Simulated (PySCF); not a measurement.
## Electronic structure of C₃H₁₆BNSi₃ in real space

```json
{"atom": "C", "x (Å)": "-4.2540", "y (Å)": "-0.4986", "z (Å)": "0.2461"}
{"atom": "B", "x (Å)": "-3.0859", "y (Å)": "-0.4878", "z (Å)": "1.2989"}
{"atom": "Si", "x (Å)": "-1.3893", "y (Å)": "0.3906", "z (Å)": "0.9334"}
{"atom": "N", "x (Å)": "-1.5948", "y (Å)": "1.4977", "z (Å)": "-0.3959"}
{"atom": "Si", "x (Å)": "0.1938", "y (Å)": "-1.1175", "z (Å)": "0.1038"}
{"atom": "Si", "x (Å)": "1.7139", "y (Å)": "-0.3695", "z (Å)": "-1.4800"}
{"atom": "C", "x (Å)": "3.4780", "y (Å)": "-0.2120", "z (Å)": "-0.7654"}
{"atom": "C", "x (Å)": "3.5349", "y (Å)": "0.6961", "z (Å)": "0.4552"}
{"atom": "H", "x (Å)": "-4.7052", "y (Å)": "-1.4835", "z (Å)": "0.1285"}
{"atom": "H", "x (Å)": "-3.9732", "y (Å)": "-0.1343", "z (Å)": "-0.7394"}
{"atom": "H", "x (Å)": "-5.0572", "y (Å)": "0.1479", "z (Å)": "0.6076"}
{"atom": "H", "x (Å)": "-3.2500", "y (Å)": "-1.0951", "z (Å)": "2.2923"}
{"atom": "H", "x (Å)": "-0.7628", "y (Å)": "1.0833", "z (Å)": "2.0995"}
{"atom": "H", "x (Å)": "-2.3453", "y (Å)": "2.1674", "z (Å)": "-0.3531"}
{"atom": "H", "x (Å)": "-0.7882", "y (Å)": "1.9415", "z (Å)": "-0.8050"}
{"atom": "H", "x (Å)": "0.9259", "y (Å)": "-1.7206", "z (Å)": "1.2366"}
{"atom": "H", "x (Å)": "-0.4999", "y (Å)": "-2.2970", "z (Å)": "-0.4517"}
{"atom": "H", "x (Å)": "1.8314", "y (Å)": "-1.2170", "z (Å)": "-2.6792"}
{"atom": "H", "x (Å)": "1.3596", "y (Å)": "0.9663", "z (Å)": "-1.9981"}
{"atom": "H", "x (Å)": "3.8553", "y (Å)": "-1.2003", "z (Å)": "-0.4959"}
{"atom": "H", "x (Å)": "4.1558", "y (Å)": "0.1776", "z (Å)": "-1.5269"}
{"atom": "H", "x (Å)": "3.1745", "y (Å)": "1.6926", "z (Å)": "0.2085"}
{"atom": "H", "x (Å)": "2.9169", "y (Å)": "0.3021", "z (Å)": "1.2591"}
{"atom": "H", "x (Å)": "4.5541", "y (Å)": "0.7898", "z (Å)": "0.8286"}
```

Geometry: GFN2-xTB.

Computed with PBE0/pcSseg-1, SCF density, gas phase, non-relativistic in PySCF 2.14.0.

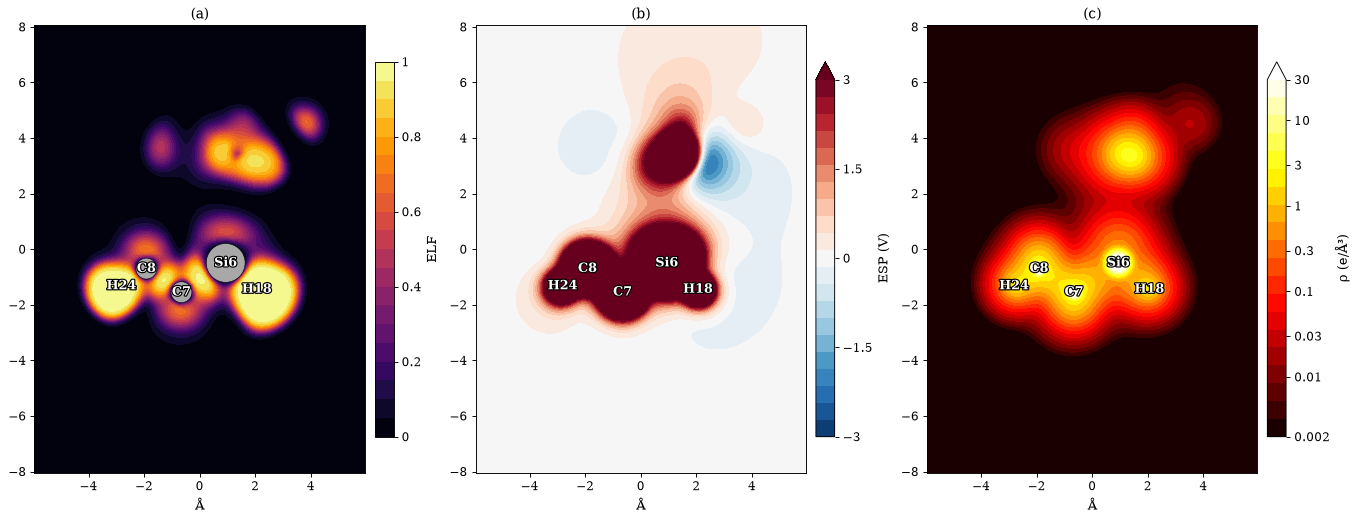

Figure 1. (a) ELF; (b) molecular electrostatic potential; (c) total electron density on the plane of atoms C7, Si6 and H18. Grey discs cover the atomic cores in the ELF map.

Q: What does the map show?

A:
- The section cuts through Si, C and H sites.
- C–C (1.52 Å): ρ at the midpoint is about 1.6 e/Å³; the ELF peaks at about 0.95 between the atoms, as expected for a shared electron pair.
- C–Si (1.91 Å): ρ at the midpoint is about 0.9 e/Å³; the ELF peaks at about 0.95 between the atoms, as expected for localised, covalent bonding.
- The ELF also peaks beside N4, away from the bonds: lone-pair regions.
- In this plane, outside the dense part of the molecule, the potential is most negative (−2.1 V) near N4, which lies off the plane.

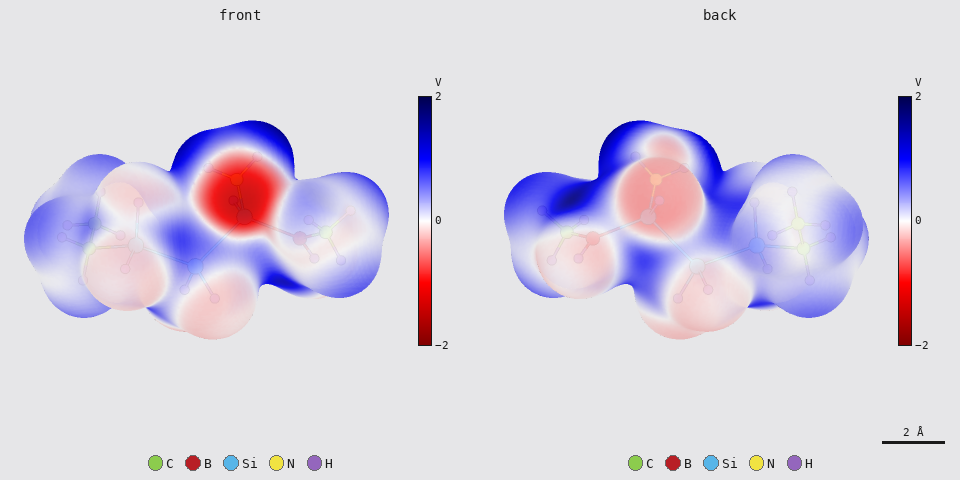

Figure 2. The electrostatic potential painted on the density surface at 0.002 e/bohr³, seen from the front and from behind; red is negative and blue positive.

Q: Describe the electrostatic potential map.

A: The most negative region (about −1.3 V) lies over N4, the most positive (about +1.5 V) over B2 and H14. N4 is a likely acceptor of a hydrogen bond.

Time and hardware: the PBE0/pcSseg-1 NMR shielding run behind this (24 atoms in its input) took 3.5 min on one thread of Intel Xeon at 2.5 GHz, with a peak memory of 1.1 GiB. The host was shared with other jobs.
